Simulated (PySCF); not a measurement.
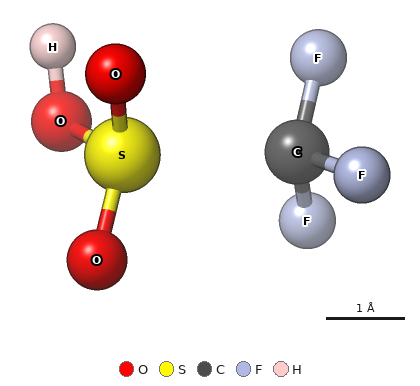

Fig. 1: The input geometry (ball-and-stick view, seen at a tilt). Sticks are drawn by distance; a stretched bond gets none, so the picture shows separate pieces. Bond lengths as drawn: C–F 1.32 to 1.33 Å, H–O 0.97 Å and O–S 1.41 to 1.58 Å.

**Run report: CHF₃O₃S, single-point calculation**

System: CHF₃O₃S.
Method: HF/STO-3G, RHF (PySCF 2.14.0).

A bond length was changed on purpose from its optimised value.

## The input (calc.py)
```python
from pyscf import gto

system = gto.M(
    atom='''
O      2.931916    -1.992867     2.384126
S      0.731538    -2.365276     0.888653
O      0.440482    -4.365948    -0.858096
O     -1.670758    -2.363405     2.653185
C      0.005915     1.505601    -1.370486
F     -0.144677     3.404795     0.261122
F      1.916900     1.897512    -2.924370
F     -2.118232     1.367840    -2.668841
H     -1.255831    -1.554697     4.241443
''',
    charge=0,
    unit='bohr',
    verbose=3,
    spin=0,
    basis='sto-3g',
    max_memory=1860,
)

hf = system.RHF()
hf.conv_tol = 1e-10
hf.kernel()
if not hf.converged:
    hf = hf.newton().run(hf.mo_coeff, hf.mo_occ)

e_tot = hf.e_tot
print('E = %.10f Eh' % e_tot)
```

Machine: 1 thread of Arm Neoverse V1, 24 GiB of memory available, shared host.

Command:
```bash
OMP_NUM_THREADS=1 python calc.py
```

## What the program printed
```
converged SCF energy = -946.328324340663
E = -946.3283243407 Eh
```

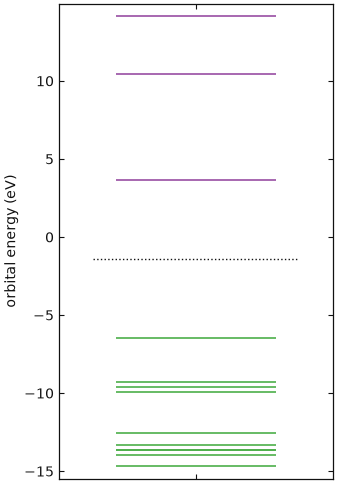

Fig. 2: Orbital energies near the frontier; the dotted line parts filled from empty levels, and levels within 0.02 eV of each other stand side by side. Highest filled −6.47 eV, lowest empty 3.65 eV, 10.12 eV apart.

## Results in brief

```json
{"quantity": "outcome", "value": "converged"}
{"quantity": "total energy", "value": "−946.328324 hartree"}
{"quantity": "basis functions", "value": "45"}
{"quantity": "HOMO", "value": "−6.47 eV"}
{"quantity": "LUMO", "value": "3.65 eV"}
{"quantity": "dipole moment", "value": "2.37 D"}
{"quantity": "wall time", "value": "1.1 s"}
{"quantity": "peak memory", "value": "0.12 GiB"}
```
